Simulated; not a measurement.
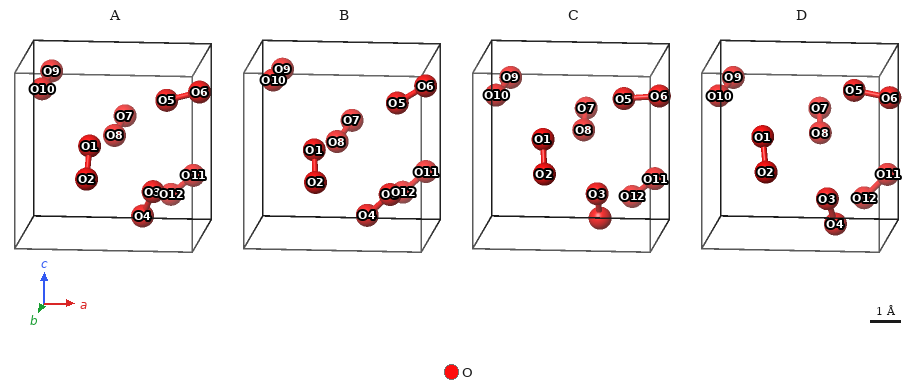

4 geometries from one relaxation of an amorphous cell of composition O, in shuffled order. The picture is a ball-and-stick view of the cell of the calculation, seen from a free direction.

The cell holds 6 O2. The run prepares the start of a later molecular dynamics calculation, from a guessed geometry.

Level of theory: DFT PBE-D3(BJ), scalar-relativistic, plane waves, PAW. Settings: plane-wave cutoff 420 eV; k-point mesh 1 × 1 × 1; occupations fermi dirac; smearing width 0.02 eV; collinear spin; atoms relaxed in a fixed cell; force threshold 0.3 eV/Å; at most 15 steps.

Order the frames from highest to lowest energy.

Answer. D, C, A, B. They are steps 0, 2, 5, 12, at +111 meV per atom, +29.0 meV per atom, +6.8 meV per atom relative to the last. After 9 accepted moves (12 points after the start) the energy has fallen by 111 meV per atom. Largest force component: 1.9 eV/Å at the start, 0.29 eV/Å at the end. The line search rejected the trial steps at points 7, 11 of the run, counted from 0. 1 step only repeated the SCF at the same geometry. The forces were under the threshold at step 6 (counted from 0), but the run went on from there. The atom that moves furthest is O8 (1.10 Å along [−2 −1 −1]). The cell stays as it was. Near-neighbour distances that change, for instance: O11–O12 1.246 → 1.217 Å.

Limits of the set-up: the periodic images lie only 6.1 Å apart, so the values are limited by the cell's size.

Timing: a run of the PBE-D3(BJ) relaxation behind this (12 atoms in its input) took 85 s of wall time on one thread of AMD EPYC 7571, with a peak memory of 0.4 GiB. Launch command: `dft run input.yaml --threads 1 --pin off --max-ram 3072MiB --backend cpu --events-out ev --progress --plain --runs-dir out`. The host was shared, so the time is rough. The program was a development build.
